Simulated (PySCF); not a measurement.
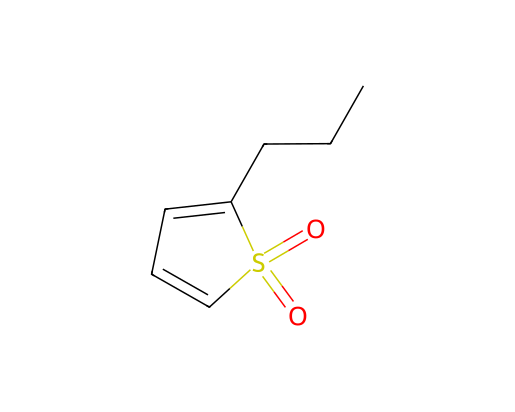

Figure drawn from computed geometries.

2D structure.

### Transcribe the drawing into SMILES.

CCCC1=CC=CS1(=O)=O

### What is the molecular formula?

C7H10O2S.

### An optimisation with PBE0-D3(BJ)/def2-SVP gave a structure of which point group?

C1. Other conformers may differ.

Time and hardware: the PBE0-D3(BJ)/def2-SVP geometry optimisation behind this (20 atoms in its input) took 2.5 min (wall time) on one thread (processor not recorded).
